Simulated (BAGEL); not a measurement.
# A workflow on singlet [CoF2]+

Wanted: a single-point energy (singlet [CoF2]+, HF/def2-SVP), then the energy (quartet CoF2, CASSCF(11,7)/def2-SVP) of CoF2. 

The results are computed with BAGEL 1.2.2.

8 further runs of the same task are left out: 6 that didn't finish, 2 set aside as unsound or not needed.

### 1 The system as given

[CoF2]+: 3 atoms, total charge +1, spin state singlet. SMILES of the parent species: `[F][Co][F]`. One bond was lengthened or shortened from a relaxed shape. That shape belongs to the parent species and isn't relaxed for this state.

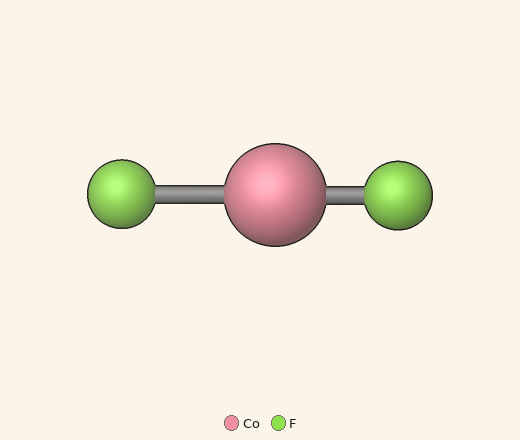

Viewed from a chosen angle; cobalt pink, fluorine green.

### 2 The energy at HF/def2-SVP (density fitting with svp-jkfit) (run 1)

The input, hf.json:

```json
{ "bagel" : [

{
  "title" : "molecule",
  "basis" : "svp",
  "df_basis" : "svp-jkfit",
  "geometry" : [
    { "atom" : "Co", "xyz" : [    -0.00595642,    -0.00738505,     0.61096168 ] },
    { "atom" : "F", "xyz" : [    -0.02993326,    -0.03700084,     3.05426985 ] },
    { "atom" : "F", "xyz" : [     0.02392015,     0.02957799,    -2.44357273 ] }
  ]
},

{
  "title" : "hf",
  "charge" : 1
},

{
  "title" : "print",
  "file" : "orbitals.molden",
  "orbitals" : true
}

]}
```

Launch:

```console
$ BAGEL_NUM_THREADS=1 BAGEL hf.json > hf.out
```

The log of the run:

```text
* using 1 threads per process

  ===============================================================
  ===============================================================

  *** Geometry ***

  { "atom" : "Co", "xyz" : [     -0.005956,     -0.007385,      0.610962 ] },
  { "atom" : "F", "xyz" : [     -0.029933,     -0.037001,      3.054270 ] },
  { "atom" : "F", "xyz" : [      0.023920,      0.029578,     -2.443573 ] },

  Number of auxiliary basis functions:      418

  Since a DF basis is specified, we compute 2- and 3-index integrals:
    o Being stored without compression. Storage requirement is 0.012 GB

  Number of basis functions:       59
  Number of electrons      :       45

    * METHOD: MOLECULE                             0.30

  *** RHF ***

  === Nuclear Repulsion ===
   193.7187247011

      * DIIS with orbital gradients will be used.

  === RHF iteration (svp) ===
      0      -1579.07002467          0.02017855           0.07
      1      -1579.16461148          0.01181052           0.07
      2      -1579.20571511          0.00334737           0.07
      3      -1579.21265204          0.00188289           0.07
      4      -1579.21630844          0.00139982           0.06
      5      -1579.21992182          0.00108508           0.07
      6      -1579.22242156          0.00081563           0.07
      7      -1579.22464997          0.00036248           0.07
      8      -1579.22486904          0.00019396           0.07
      9      -1579.22491527          0.00008533           0.06
     10      -1579.22491883          0.00003325           0.06
     11      -1579.22491921          0.00001255           0.06
     12      -1579.22491929          0.00000646           0.07
     13      -1579.22491931          0.00000304           0.07
     14      -1579.22491933          0.00000203           0.09
     15      -1579.22491933          0.00000156           0.07
     16      -1579.22491934          0.00000102           0.07
     17      -1579.22491934          0.00000059           0.07
     18      -1579.22491934          0.00000025           0.07
     19      -1579.22491934          0.00000014           0.06
     20      -1579.22491934          0.00000006           0.07
     21      -1579.22491934          0.00000003           0.07
     22      -1579.22491934          0.00000002           0.07
     23      -1579.22491934          0.00000001           0.07
     24      -1579.22491934          0.00000001           0.06
    * SCF iteration converged.

    * Permanent dipole moment:
           (    0.010568,     0.013099,    -1.084518) a.u.

    * METHOD: HF                                   2.00

    * METHOD: PRINT                                0.03

  ===============================================================
```

Wall time 3.3 s (1 thread of AMD EPYC 7R43 (Zen 3), shared host); peak memory 0.14 GiB.

### 3 Quartet neutral CoF2: a single-point energy at CASSCF(11,7)/def2-SVP (density fitting with svp-jkfit, 2 states averaged) (run 2)

The input, casscf.json:

```json
{ "bagel" : [

{
  "title" : "molecule",
  "basis" : "svp",
  "df_basis" : "svp-jkfit",
  "geometry" : [
    { "atom" : "Co", "xyz" : [    -0.00595642,    -0.00738505,     0.61096168 ] },
    { "atom" : "F", "xyz" : [    -0.02993326,    -0.03700084,     3.05426985 ] },
    { "atom" : "F", "xyz" : [     0.02392015,     0.02957799,    -2.44357273 ] }
  ]
},

{
  "title" : "hf",
  "charge" : 1
},

{
  "title" : "casscf",
  "nstate" : 2,
  "nact" : 7,
  "nclosed" : 17,
  "nspin" : 3,
  "active" : [14, 15, 17, 18, 22, 23, 24],
  "maxiter" : 200,
  "natocc" : true
},

{
  "title" : "print",
  "file" : "orbitals.molden",
  "orbitals" : true
}

]}
```

Launch:

```console
$ BAGEL_NUM_THREADS=1 BAGEL casscf.json > casscf.out
```

The log of the run:

```text
* using 1 threads per process

  ===============================================================
  ===============================================================

  *** Geometry ***

  { "atom" : "Co", "xyz" : [     -0.005956,     -0.007385,      0.610962 ] },
  { "atom" : "F", "xyz" : [     -0.029933,     -0.037001,      3.054270 ] },
  { "atom" : "F", "xyz" : [      0.023920,      0.029578,     -2.443573 ] },

  Number of auxiliary basis functions:      418

  Since a DF basis is specified, we compute 2- and 3-index integrals:
    o Being stored without compression. Storage requirement is 0.012 GB

  Number of basis functions:       59
  Number of electrons      :       45

    * METHOD: MOLECULE                             0.36

  *** RHF ***

  === Nuclear Repulsion ===
   193.7187247011

      * DIIS with orbital gradients will be used.

  === RHF iteration (svp) ===
      0      -1579.07002467          0.02017855           0.08
      1      -1579.16461148          0.01181052           0.07
      2      -1579.20571511          0.00334737           0.07
      3      -1579.21265204          0.00188289           0.07
      4      -1579.21630844          0.00139982           0.06
      5      -1579.21992182          0.00108508           0.05
      6      -1579.22242156          0.00081563           0.06
      7      -1579.22464997          0.00036248           0.06
      8      -1579.22486904          0.00019396           0.06
      9      -1579.22491527          0.00008533           0.06
     10      -1579.22491883          0.00003325           0.06
     11      -1579.22491921          0.00001255           0.06
     12      -1579.22491929          0.00000646           0.06
     13      -1579.22491931          0.00000304           0.06
     14      -1579.22491933          0.00000203           0.06
     15      -1579.22491933          0.00000156           0.08
     16      -1579.22491934          0.00000102           0.07
     17      -1579.22491934          0.00000059           0.06
     18      -1579.22491934          0.00000025           0.06
     19      -1579.22491934          0.00000014           0.06
     20      -1579.22491934          0.00000006           0.06
     21      -1579.22491934          0.00000003           0.06
     22      -1579.22491934          0.00000002           0.06
     23      -1579.22491934          0.00000001           0.07
     24      -1579.22491934          0.00000001           0.07
    * SCF iteration converged.

    * Permanent dipole moment:
           (    0.010568,     0.013099,    -1.084518) a.u.

    * METHOD: HF                                   1.95

  ---------------------------
      CASSCF calculation
  ---------------------------

    ==== Active orbitals : =====
         Orbital 14
         Orbital 15
         Orbital 17
         Orbital 18
         Orbital 22
         Orbital 23
         Orbital 24
    ============================

    * nstate   :      2
    * nclosed  :     17
    * nact     :      7
    * nvirt    :     35
  === CASSCF iteration (svp) ===

    * Using the second-order algorithm

      0  0     -1579.60731296     2.45e-02      0.05
      0  1     -1579.60047859     0.00e+00      0.05

      1  0     -1579.67763759     1.74e-03      0.46
      1  1     -1579.67384699     0.00e+00      0.46

      2  0     -1579.68217251     7.77e-03      0.37
      2  1     -1579.68200211     0.00e+00      0.37

      3  0     -1579.70036754     3.07e-03      0.42
      3  1     -1579.68601026     0.00e+00      0.42

      4  0     -1579.70186702     9.80e-04      0.38
      4  1     -1579.68659329     0.00e+00      0.38

      5  0     -1579.70326191     5.32e-04      0.38
      5  1     -1579.68720956     0.00e+00      0.38

      6  0     -1579.70342419     2.07e-04      0.37
      6  1     -1579.68724165     0.00e+00      0.37

      7  0     -1579.70343859     8.76e-05      0.39
      7  1     -1579.68724980     0.00e+00      0.39

      8  0     -1579.70343769     3.68e-05      0.39
      8  1     -1579.68725294     0.00e+00      0.39

      9  0     -1579.70343700     1.54e-05      0.38
      9  1     -1579.68725394     0.00e+00      0.38

     10  0     -1579.70343675     6.41e-06      0.44
     10  1     -1579.68725424     0.00e+00      0.44

     11  0     -1579.70343666     2.69e-06      0.45
     11  1     -1579.68725435     0.00e+00      0.45

     12  0     -1579.70343662     1.30e-06      0.41
     12  1     -1579.68725438     0.00e+00      0.41

     13  0     -1579.70343661     1.52e-06      0.43
     13  1     -1579.68725440     0.00e+00      0.43

     14  0     -1579.70343660     3.18e-06      0.42
     14  1     -1579.68725440     0.00e+00      0.42

     15  0     -1579.70343660     6.95e-06      0.35
     15  1     -1579.68725441     0.00e+00      0.35

     16  0     -1579.70343660     1.52e-05      0.31
     16  1     -1579.68725441     0.00e+00      0.31

     17  0     -1579.70343659     3.33e-05      0.36
     17  1     -1579.68725444     0.00e+00      0.36

     18  0     -1579.70343659     7.19e-05      0.34
     18  1     -1579.68725456     0.00e+00      0.34

     19  0     -1579.70343657     1.47e-04      0.36
     19  1     -1579.68725512     0.00e+00      0.36

     20  0     -1579.70343648     2.48e-04      0.34
     20  1     -1579.68725720     0.00e+00      0.34

     21  0     -1579.70343615     2.94e-04      0.36
     21  1     -1579.68726213     0.00e+00      0.36

     22  0     -1579.70343544     2.55e-04      0.34
     22  1     -1579.68726838     0.00e+00      0.34

     23  0     -1579.70343453     1.87e-04      0.35
     23  1     -1579.68727319     0.00e+00      0.35

     24  0     -1579.70343376     1.28e-04      0.33
     24  1     -1579.68727601     0.00e+00      0.33

     25  0     -1579.70343326     8.55e-05      0.36
     25  1     -1579.68727747     0.00e+00      0.36

     26  0     -1579.70343298     5.64e-05      0.34
     26  1     -1579.68727817     0.00e+00      0.34

     27  0     -1579.70343283     3.71e-05      0.35
     27  1     -1579.68727850     0.00e+00      0.35

     28  0     -1579.70343276     2.44e-05      0.33
     28  1     -1579.68727865     0.00e+00      0.33

     29  0     -1579.70343273     1.60e-05      0.34
     29  1     -1579.68727872     0.00e+00      0.34

     30  0     -1579.70343272     1.05e-05      0.32
     30  1     -1579.68727875     0.00e+00      0.32

     31  0     -1579.70343271     6.91e-06      0.32
     31  1     -1579.68727876     0.00e+00      0.32

     32  0     -1579.70343271     4.54e-06      0.32
     32  1     -1579.68727876     0.00e+00      0.32

     33  0     -1579.70343271     2.98e-06      0.37
     33  1     -1579.68727877     0.00e+00      0.37

     34  0     -1579.70343270     1.96e-06      0.40
     34  1     -1579.68727877     0.00e+00      0.40

     35  0     -1579.70343270     1.29e-06      0.39
     35  1     -1579.68727877     0.00e+00      0.39

     36  0     -1579.70343270     8.46e-07      0.40
     36  1     -1579.68727877     0.00e+00      0.40

     37  0     -1579.70343270     5.56e-07      0.41
     37  1     -1579.68727877     0.00e+00      0.41

     38  0     -1579.70343270     3.65e-07      0.31
     38  1     -1579.68727877     0.00e+00      0.31

     39  0     -1579.70343270     2.40e-07      0.36
     39  1     -1579.68727877     0.00e+00      0.36

     40  0     -1579.70343270     1.58e-07      0.32
     40  1     -1579.68727877     0.00e+00      0.32

     41  0     -1579.70343270     1.04e-07      0.32
     41  1     -1579.68727877     0.00e+00      0.32

     42  0     -1579.70343270     6.80e-08      0.26
     42  1     -1579.68727877     0.00e+00      0.26

     43  0     -1579.70343270     4.47e-08      0.23
     43  1     -1579.68727877     0.00e+00      0.23

     44  0     -1579.70343270     2.93e-08      0.21
     44  1     -1579.68727877     0.00e+00      0.21

     45  0     -1579.70343270     1.93e-08      0.20
     45  1     -1579.68727877     0.00e+00      0.20

     46  0     -1579.70343270     1.27e-08      0.21
     46  1     -1579.68727877     0.00e+00      0.21

     47  0     -1579.70343270     8.33e-09      0.22
     47  1     -1579.68727877     0.00e+00      0.22

    * Second-order optimization converged. *

     guess   0:   closed 1111...              open ....111
     guess   1:   closed 111...1              open ...111.

  === FCI iteration ===

      0  0     -1579.69048693     2.09e-02      0.00
      0  1     -1579.67296098     1.37e-02      0.00

      1  0     -1579.70342966     4.54e-04      0.00
      1  1     -1579.67442064     1.30e-04      0.00

      2  0     -1579.70343270     9.85e-06      0.00
      2  1     -1579.67442093     2.15e-06      0.00

      3  0     -1579.70343270     8.83e-08      0.00
      3  1     -1579.67442093     1.57e-07      0.00

      4  0     -1579.70343270     3.40e-08      0.00
      4  1     -1579.67442093     3.74e-07      0.00

      5  0     -1579.70343270     6.45e-09      0.00
      5  1     -1579.68703786     3.09e-03      0.00

      6  0     -1579.70343270     1.81e-09      0.00
      6  1     -1579.68718707     5.43e-04      0.00

      7  0     -1579.70343270     1.79e-10      0.00
      7  1     -1579.68727836     1.60e-04      0.00

      8  0 *   -1579.70343270     3.16e-11      0.00
      8  1     -1579.68727871     2.09e-05      0.00

      9  0 *   -1579.70343270     2.63e-11      0.00
      9  1     -1579.68727876     1.81e-05      0.00

     10  0 *   -1579.70343270     1.72e-11      0.00
     10  1     -1579.68727877     9.77e-07      0.00

     11  0 *   -1579.70343270     2.61e-11      0.00
     11  1     -1579.68727877     1.13e-06      0.00

     12  0 *   -1579.70343270     2.99e-12      0.00
     12  1     -1579.68727877     1.44e-07      0.00

     13  0 *   -1579.70343270     9.54e-12      0.00
     13  1     -1579.68727877     4.00e-07      0.00

     14  0 *   -1579.70343270     1.75e-12      0.00
     14  1     -1579.68727877     4.32e-06      0.00

     15  0 *   -1579.70343270     7.60e-13      0.00
     15  1     -1579.68727877     1.57e-07      0.00

     16  0 *   -1579.70343270     7.32e-13      0.00
     16  1     -1579.68727877     1.61e-09      0.00

     17  0 *   -1579.70343270     7.05e-13      0.00
     17  1 *   -1579.68727877     8.03e-11      0.00

     * ci vector, state   0, <S^2> = 3.7500
       2222aaa    -0.9580479869
       22aa22a    -0.2837926945

     * ci vector, state   1, <S^2> = 3.7500
       222a2aa     0.7673311131
       22a2a2a     0.6394486025

    * METHOD: CASSCF                              16.59

    * METHOD: PRINT                                0.02

  ===============================================================
```

Wall time 20 s (1 thread of AMD EPYC 7R43 (Zen 3), shared host); peak memory 0.14 GiB.

### 4 Results

| quantity | value |
| --- | --- |
| run 1, HF/def2-SVP: total energy | -1579.22492 Eh |
| run 1, HF/def2-SVP: HOMO energy | -23.19 eV |
| run 1, HF/def2-SVP: LUMO energy | -8.38 eV |
| run 1, HF/def2-SVP: HOMO–LUMO gap | 14.81 eV |
| quartet neutral CoF2: energy of the lowest of 2 roots | -1579.70343 Eh |
| quartet neutral CoF2: lowest excitation energy within this active space | 0.44 eV |

The orbitals (quartet neutral CoF2) are averaged over several states, so each root lies above its own optimum (it can stand above Hartree-Fock), and forces and dipoles share that bias.
